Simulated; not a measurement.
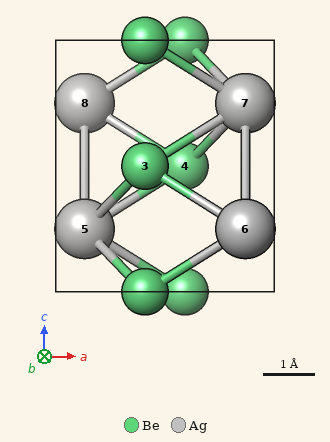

**Figure 1.** The structure as given in the input (ball-and-stick view of the cell of the calculation, along the b axis; atoms are numbered from 1 in the order of the input).

# BeAg: single-point calculation

BeAg (8 atoms in the cell), computed with DFT, PBE, plane waves, PAW, no spin polarisation.

The structure was made by swapping elements on the sites of another compound; it need not be a known phase. Figures and captions count atoms from 1; the log counts them from 0 in places.

Input
```yaml
crystal:
  lattice:
    - [4.2974616621, 0.0, 0.0]
    - [0.0, 5.1062800623, 0.0]
    - [0.0, 0.0, 4.9340602235]
  atoms:
    - { symbol: Be, position: [0.4086939018, 0.25, 0.0] }
    - { symbol: Be, position: [0.5913060982, 0.75, 0.0] }
    - { symbol: Be, position: [0.4086939018, 0.25, 0.5] }
    - { symbol: Be, position: [0.5913060982, 0.75, 0.5] }
    - { symbol: Ag, position: [0.1324667099, 0.5933513079, 0.25] }
    - { symbol: Ag, position: [0.8675332901, 0.0933513079, 0.25] }
    - { symbol: Ag, position: [0.8675332901, 0.4066486921, 0.75] }
    - { symbol: Ag, position: [0.1324667099, 0.9066486921, 0.75] }
basis:
  ecutwfc: 420
kpoints:
  mp_grid: { grid: [10, 8, 8] }
hamiltonian:
  xc: pbe
scf:
  occupations: { method: gaussian, width: 0.1 }
  lower_state_search: "off"
  mixing: { preconditioner: local_kerker }
output:
  forces: true
  eigenvalues: true
  stress: true
```

Command:
```bash
dft run input.yaml --threads 1 --pin off --max-ram 2560MiB --backend cpu --events-out ev --progress --plain --runs-dir out
```

What the program printed
```
Engine: dft, x86_64-unknown-linux-gnu
Pseudopotentials: kind: paw
Pseudopotential: Be, paw, valence charge 2, recommended cutoff 420 eV (normal), Be.paw
Pseudopotential: Ag, paw, valence charge 19, recommended cutoff 420 eV (normal), Ag.paw
Functional definition: PBE
  parameter kappa = 0.804
  parameter beta = 0.06672455060314922
  exchange = pbe_x(kappa = kappa, mu = beta*pi^2/3)
  correlation = pbe_c(beta = beta)
Crystal: 8 atoms, lattice volume = 108.273 Å³
Basis set: ecut = 420 eV, 2111 PW (Γ), exchange–correlation on 60×72×72 points (8 copies of the dense FFT grid, shifted against one another)
Bands: 51, of which v1, the nominal top of the filled ones, is band 42 counted from 1 (41 counted from 0)
Symmetry: 8 space group operations
Space group: Pbcm (ITA 57), of the structure as read, at distance tolerance 4.8e-5 Å
k-points: 150 of 640
Non-local potential: Be, projectors of the file, l = 0: 2, l = 1: 2, l = 2: 1
Non-local potential: Ag, projectors of the file, l = 0: 3, l = 1: 2, l = 2: 2, l = 3: 1
PAW form: soft (Blöchl's): semilocal exchange-correlation on the pseudo side does not see the compensation charge
PAW one-centre angular grid: Be, 110 points (default); XC on 64 Gauss nodes
PAW one-centre angular grid: Ag, 590 points (default); XC on 64 Gauss nodes
Initial density: superposition of atomic densities (neutral atoms: chi_scale 0, normalization atom), corrected by the library's trained network
Initial wavefunctions: pseudopotential atomic-orbital guess
Functional: x = pbe(κ = 0.804, μ = 0.2195149727645171), c = pbe(β = 0.06672455060314922)
SCF iter   1: F=—  HF=-30731.195390 eV  |F-HF|=—  |Δ(HF+E_count)|=         —  Δρ=2.51e-3  dr2=3.00e-3  ethr=1.77e-3  ⟨swp⟩=7.6  Hψ=31636  notcnv=0  defer=85
SCF iter   2: F=—  HF=-30731.195191 eV  |F-HF|=—  |Δ(HF+E_count)|=   2.00e-4  Δρ=1.49e-3  dr2=1.28e-3  ethr=3.57e-6  ⟨swp⟩=2.2  Hψ=12000  notcnv=0  defer=105
SCF iter   3: F=—  HF=-30731.195444 eV  |F-HF|=—  |Δ(HF+E_count)|=   2.53e-4  Δρ=7.00e-4  dr2=6.04e-4  ethr=1.52e-6  ⟨swp⟩=2.0  Hψ=11084  notcnv=0  defer=105
SCF iter   4: F=—  HF=-30731.195327 eV  |F-HF|=—  |Δ(HF+E_count)|=   1.17e-4  Δρ=2.03e-4  dr2=5.65e-5  ethr=7.19e-7  ⟨swp⟩=2.4  Hψ=12170  notcnv=0  defer=105
SCF iter   5: F=—  HF=-30731.195219 eV  |F-HF|=—  |Δ(HF+E_count)|=   1.08e-4  Δρ=4.74e-5  dr2=2.81e-6  ethr=6.73e-8  ⟨swp⟩=2.4  Hψ=10728  notcnv=0  defer=105
SCF iter   6: F=-30731.195219 eV  HF=-30731.195219 eV  |F-HF|=6.84e-9  |Δ(HF+E_count)|=   5.24e-7  Δρ=5.35e-6  dr2=1.89e-8  ethr=1.19e-10  ⟨swp⟩=8.1  Hψ=36035  notcnv=0
SCF 1 converged in 6 iterations: F = -30731.195219 eV  dr2 = 1.89e-8
  greatest PAW one-centre occupation: 1.001 electrons in one spin orbital (limit 2), on the Ag atom at site 7 (counted from 0), in its partial waves of l = 0
SCF converged after 6 iterations
Free energy (F): -30731.195219 eV
Harris-Foulkes:  -30731.195219 eV  (|F-HF|=6.84e-9)
Internal energy: -30731.186802 eV  (E = F + TS)
E sigma→0 (E₀):  -30731.191011 eV
Entropy (-TS):   -0.008416 eV (-1.052 meV/atom)
Fermi energy:    13.389813 eV
--- Per-component energies (eV) ---
  E_band       = -1222.126289
  E_kinetic    = 2178.591215
  E_local      = -11703.719543  (includes V_loc(G=0)·N_el)
  E_nonlocal   = 328.488448
  E_hartree    = 5317.329514
  E_xc         = -817.533378
  E_vxc        = -1021.927113  (∫ρ·V_xc dr)
  E_paw        = -15837.514979  (= ΣΔE_a)
  E_vpaw       = -1638.234293  (= ΣTr[D̂ρ^β])
  E_aug_tail   = 0.001207  (compensation charges beyond the density's cutoff)
  E_ewald      = -10196.829285
  E_smearing   = -0.008416  (= −TS)
  E_closure    = 0.000000  (closes the sum)
  Σ components = -30731.195219   (vs F -30731.195219, Δ=0.00e0)
--- Forces (eV/Å), atoms counted from 1 ---
  atom   1  Be    -0.00561180     0.00000000    -0.00000000
  atom   2  Be     0.00561180     0.00000000     0.00000000
  atom   3  Be    -0.00561180     0.00000000    -0.00000000
  atom   4  Be     0.00561180     0.00000000     0.00000000
  atom   5  Ag     0.00055526    -0.00120728     0.00000000
  atom   6  Ag    -0.00055526    -0.00120728    -0.00000000
  atom   7  Ag    -0.00055526     0.00120728    -0.00000000
  atom   8  Ag     0.00055526     0.00120728     0.00000000
  max |Σ_I F_I| component: 1.04e-17 eV/Å
--- Stress (GPa, compression-positive) ---
        0.016736       0.000000       0.000000
        0.000000      -0.027177       0.000000
        0.000000       0.000000       0.011228
  P = ⅓ Tr σ = 0.0003 GPa (0.003 kbar)
--- Band table (eV; the first three rows and the last of 150) ---
  k-point 0: bands = ["-79.4114", "-79.4012", "-79.3979", "-79.3964", "-42.9195", "-42.9009", "-42.8991", "-42.8931", "-42.8913", "-42.8748", "-42.8665", "-42.8353", "-42.8195", "-42.8057", "-42.7839", "-42.7826", "4.4842", "6.6772", "6.8562", "7.0638", "7.2231", "7.3003", "7.6232", "7.7004", "7.7689", "7.8082", "7.8895", "7.9025", "8.0646", "8.4314", "8.4451", "8.4550", "8.4666", "8.4967", "8.5370", "8.5819", "9.5527", "10.8857", "11.1962", "11.6551", "12.2156", "12.7610", "13.6680", "14.6047", "15.4545", "18.6832", "18.8566", "19.1183", "19.2526", "19.5632", "19.5827"]
  k-point 1: bands = ["-79.4110", "-79.4015", "-79.3979", "-79.3964", "-42.9193", "-42.9008", "-42.9005", "-42.8966", "-42.8840", "-42.8767", "-42.8703", "-42.8307", "-42.8173", "-42.8049", "-42.7877", "-42.7835", "4.5776", "6.6397", "6.7377", "7.0674", "7.3374", "7.4178", "7.6180", "7.6225", "7.6246", "7.6889", "7.7359", "8.0197", "8.0208", "8.3820", "8.4259", "8.4993", "8.5341", "8.5887", "8.6299", "8.8666", "9.4701", "10.1865", "11.1917", "11.6370", "12.7658", "13.0657", "13.7739", "14.5001", "15.2228", "17.9202", "18.4046", "18.9020", "19.3486", "19.7415", "20.0428"]
  k-point 2: bands = ["-79.4099", "-79.4027", "-79.3977", "-79.3966", "-42.9186", "-42.9043", "-42.9006", "-42.8986", "-42.8804", "-42.8768", "-42.8711", "-42.8218", "-42.8128", "-42.8027", "-42.7984", "-42.7861", "4.8498", "6.5105", "6.6191", "7.0458", "7.3039", "7.4099", "7.4189", "7.5575", "7.6180", "7.6997", "7.7539", "7.9642", "8.1003", "8.3059", "8.3935", "8.5799", "8.6250", "8.7382", "8.8848", "9.2529", "9.2883", "9.3354", "11.1829", "11.5628", "12.8033", "14.0752", "14.2194", "14.3832", "14.8670", "16.7688", "17.4595", "19.0119", "19.7907", "20.0003", "20.4936"]
  k-point 149: bands = ["-79.4017", "-79.4017", "-79.4017", "-79.4017", "-42.9094", "-42.9094", "-42.9094", "-42.9094", "-42.8474", "-42.8474", "-42.8474", "-42.8474", "-42.8116", "-42.8116", "-42.8116", "-42.8116", "6.5179", "6.5179", "6.5179", "6.5179", "7.3274", "7.3274", "7.3274", "7.3274", "8.0070", "8.0070", "8.0070", "8.0070", "8.4801", "8.4801", "8.4801", "8.4801", "9.1670", "9.1670", "9.1670", "9.1670", "10.2963", "10.2963", "10.2963", "10.2963", "11.0459", "11.0459", "11.0459", "11.0459", "18.4022", "18.4022", "18.4022", "18.4022", "20.8955", "20.8955", "20.8955"]
```

Results in brief

- outcome: converged
- space group (tolerance 0.01 Å): Pbcm (57)
- electrons treated: 84
- free energy: −30731.1952 eV
- Fermi energy: 13.390 eV
- gap on the k-point mesh: none (metallic)
- pressure: 0.00 GPa
- largest force (length of the vector): 0.006 eV/Å
- hardware: 1 thread of Intel Xeon (Granite Rapids), 192 GiB of memory available, shared host
- wall time: 19 s
- peak memory: 0.77 GiB

Settings chosen away from the usual ones: scf.lower_state_search set to off; scf.mixing.preconditioner set to local_kerker.
